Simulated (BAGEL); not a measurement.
# CH4BF2N (SMILES CNB(F)F): HF/cc-pVDZ (density fitting with qzvpp-jkfit)

What is the vertical singlet–triplet gap of CH4BF2N at HF/cc-pVDZ (density fitting with qzvpp-jkfit)? 

The results are computed with BAGEL 1.2.2.

2 further runs of the same task are left out: 2 set aside as unsound or not needed.

## 1. The system as given

CH4BF2N: 9 atoms, total charge 0, spin state singlet. SMILES: `CNB(F)F`. The coordinates come from a PBE0-D4/def2-TZVP relaxation.

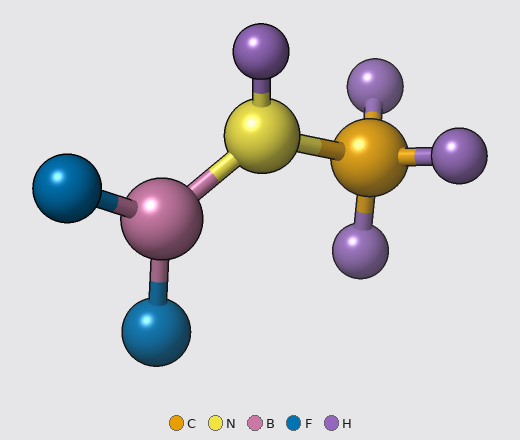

The structure, seen from a chosen angle (carbon amber, nitrogen yellow, boron pink, fluorine blue, hydrogen purple).

## 2. The energy at HF/cc-pVDZ (density fitting with qzvpp-jkfit)

Contents of input.json:

```json
{ "bagel" : [

{
  "title" : "molecule",
  "basis" : "cc-pvdz.json",
  "df_basis" : "qzvpp-jkfit",
  "angstrom" : true,
  "geometry" : [
    { "atom" : "C", "xyz" : [      -1.124700,      -0.226500,      -0.072300 ] },
    { "atom" : "N", "xyz" : [       0.129200,       0.271100,       0.443000 ] },
    { "atom" : "B", "xyz" : [       1.376700,       0.124800,      -0.153600 ] },
    { "atom" : "F", "xyz" : [       1.528200,      -0.519600,      -1.308900 ] },
    { "atom" : "F", "xyz" : [       2.470500,       0.628700,       0.416000 ] },
    { "atom" : "H", "xyz" : [      -1.832000,       0.585600,      -0.263700 ] },
    { "atom" : "H", "xyz" : [      -0.945400,      -0.745300,      -1.013200 ] },
    { "atom" : "H", "xyz" : [      -1.592000,      -0.933300,       0.619500 ] },
    { "atom" : "H", "xyz" : [       0.078000,       0.768300,       1.316100 ] }
  ]
},

{
  "title" : "hf"
},

{
  "title" : "print",
  "file" : "orbitals.molden",
  "orbitals" : true
}

]}
```

The basis set cc-pVDZ is read from a file made from the Basis Set Exchange's data (not shown).

Command:

```
$ BAGEL_NUM_THREADS=1 BAGEL input.json > input.out
```

What it wrote:

```text
* using 1 threads per process

  ===============================================================
  ===============================================================

  *** Geometry ***

  { "atom" : "C", "xyz" : [     -2.125375,     -0.428023,     -0.136627 ] },
  { "atom" : "N", "xyz" : [      0.244153,      0.512305,      0.837149 ] },
  { "atom" : "B", "xyz" : [      2.601586,      0.235838,     -0.290262 ] },
  { "atom" : "F", "xyz" : [      2.887879,     -0.981902,     -2.473463 ] },
  { "atom" : "F", "xyz" : [      4.668568,      1.188071,      0.786126 ] },
  { "atom" : "H", "xyz" : [     -3.461978,      1.106624,     -0.498321 ] },
  { "atom" : "H", "xyz" : [     -1.786547,     -1.408413,     -1.914671 ] },
  { "atom" : "H", "xyz" : [     -3.008444,     -1.763681,      1.170685 ] },
  { "atom" : "H", "xyz" : [      0.147399,      1.451877,      2.487069 ] },

  Number of auxiliary basis functions:      453

  Since a DF basis is specified, we compute 2- and 3-index integrals:
    o Being stored without compression. Storage requirement is 0.029 GB

  Number of basis functions:       90
  Number of electrons      :       40

    * METHOD: MOLECULE                             0.23

  *** RHF ***

  === Nuclear Repulsion ===
   170.9007966291

      * DIIS with orbital gradients will be used.

  === RHF iteration (cc-pvdz.json) ===
      0       -318.13814104          0.01626254           0.06
      1       -318.33065341          0.00952739           0.05
      2       -318.39415402          0.00124307           0.05
      3       -318.39539267          0.00025073           0.05
      4       -318.39543118          0.00007829           0.05
      5       -318.39543602          0.00001998           0.06
      6       -318.39543647          0.00000756           0.05
      7       -318.39543655          0.00000170           0.06
      8       -318.39543655          0.00000062           0.06
      9       -318.39543655          0.00000020           0.06
     10       -318.39543655          0.00000007           0.05
     11       -318.39543655          0.00000002           0.06
     12       -318.39543655          0.00000001           0.06
    * SCF iteration converged.

    * Permanent dipole moment:
           (    1.036083,    -0.098257,    -0.454863) a.u.

    * METHOD: HF                                   0.88

    * METHOD: PRINT                                0.02

  ===============================================================
```

Run time: 1.2 s. Hardware: 1 thread of Arm Neoverse V1, shared host; peak memory 0.12 GiB.

## 3. The triplet

Contents of job.json:

```json
{ "bagel" : [

{
  "title" : "molecule",
  "basis" : "cc-pvdz.json",
  "df_basis" : "qzvpp-jkfit",
  "angstrom" : true,
  "geometry" : [
    { "atom" : "C", "xyz" : [      -1.124700,      -0.226500,      -0.072300 ] },
    { "atom" : "N", "xyz" : [       0.129200,       0.271100,       0.443000 ] },
    { "atom" : "B", "xyz" : [       1.376700,       0.124800,      -0.153600 ] },
    { "atom" : "F", "xyz" : [       1.528200,      -0.519600,      -1.308900 ] },
    { "atom" : "F", "xyz" : [       2.470500,       0.628700,       0.416000 ] },
    { "atom" : "H", "xyz" : [      -1.832000,       0.585600,      -0.263700 ] },
    { "atom" : "H", "xyz" : [      -0.945400,      -0.745300,      -1.013200 ] },
    { "atom" : "H", "xyz" : [      -1.592000,      -0.933300,       0.619500 ] },
    { "atom" : "H", "xyz" : [       0.078000,       0.768300,       1.316100 ] }
  ]
},

{ "title" : "uhf", "nopen" : 2 },

{ "title" : "print", "file" : "orbitals.molden", "orbitals" : true }

]}
```

The basis set cc-pVDZ is read from a file made from the Basis Set Exchange's data (not shown).

Command:

```
$ BAGEL_NUM_THREADS=1 BAGEL job.json > job.out
```

What it wrote:

```text
* using 1 threads per process

  ===============================================================
  ===============================================================

  *** Geometry ***

  { "atom" : "C", "xyz" : [     -2.125375,     -0.428023,     -0.136627 ] },
  { "atom" : "N", "xyz" : [      0.244153,      0.512305,      0.837149 ] },
  { "atom" : "B", "xyz" : [      2.601586,      0.235838,     -0.290262 ] },
  { "atom" : "F", "xyz" : [      2.887879,     -0.981902,     -2.473463 ] },
  { "atom" : "F", "xyz" : [      4.668568,      1.188071,      0.786126 ] },
  { "atom" : "H", "xyz" : [     -3.461978,      1.106624,     -0.498321 ] },
  { "atom" : "H", "xyz" : [     -1.786547,     -1.408413,     -1.914671 ] },
  { "atom" : "H", "xyz" : [     -3.008444,     -1.763681,      1.170685 ] },
  { "atom" : "H", "xyz" : [      0.147399,      1.451877,      2.487069 ] },

  Number of auxiliary basis functions:      453

  Since a DF basis is specified, we compute 2- and 3-index integrals:
    o Being stored without compression. Storage requirement is 0.029 GB

  Number of basis functions:       90
  Number of electrons      :       40

    * METHOD: MOLECULE                             0.22

  *** Open-shell HF ***

  === Nuclear Repulsion ===
   170.9007966291

      * DIIS with orbital gradients will be used.

  === UHF iteration (cc-pvdz.json) ===
      0       -317.79325215          0.02952824           0.12
      1       -318.01893473          0.01918356           0.12
      2       -318.08873027          0.01018032           0.12
      3       -318.11861733          0.00283216           0.12
      4       -318.12768822          0.00132407           0.13
      5       -318.13041961          0.00059861           0.12
      6       -318.13104529          0.00024653           0.13
      7       -318.13123573          0.00013785           0.12
      8       -318.13130087          0.00005471           0.13
      9       -318.13130810          0.00001865           0.13
     10       -318.13130875          0.00000932           0.12
     11       -318.13130893          0.00000548           0.12
     12       -318.13130904          0.00000231           0.13
     13       -318.13130906          0.00000097           0.13
     14       -318.13130907          0.00000042           0.13
     15       -318.13130907          0.00000024           0.13
     16       -318.13130907          0.00000014           0.13
     17       -318.13130907          0.00000007           0.14
     18       -318.13130907          0.00000003           0.13
     19       -318.13130907          0.00000002           0.13
     20       -318.13130907          0.00000001           0.13
    * SCF iteration converged.

    * S^2 (UHF) is 2.0105

    * Permanent dipole moment:
           (    0.737823,     0.855605,     1.276136) a.u.

    * METHOD: UHF                                  2.82

    * METHOD: PRINT                                0.02

  ===============================================================
```

Wall time 3.3 s (1 thread of Arm Neoverse V1, shared host); peak memory 0.12 GiB.

## 4. Summary of results

Level: HF/cc-pVDZ (density fitting with qzvpp-jkfit).

| quantity | value |
| --- | --- |
| singlet: total energy | -318.39544 Eh |
| singlet: dipole moment | 2.89 D |
| singlet: HOMO energy | -11.18 eV |
| singlet: LUMO energy | 4.85 eV |
| singlet: HOMO–LUMO gap | 16.03 eV |
| triplet: total energy | -318.13131 Eh |
| triplet: dipole moment | 4.33 D |
| triplet: ⟨S²⟩ | 2.010 |
| vertical energy of the triplet above the singlet | 7.187 eV |

**Reading.** At this shape the triplet lies 7.19 eV (693 kJ/mol) above the singlet.
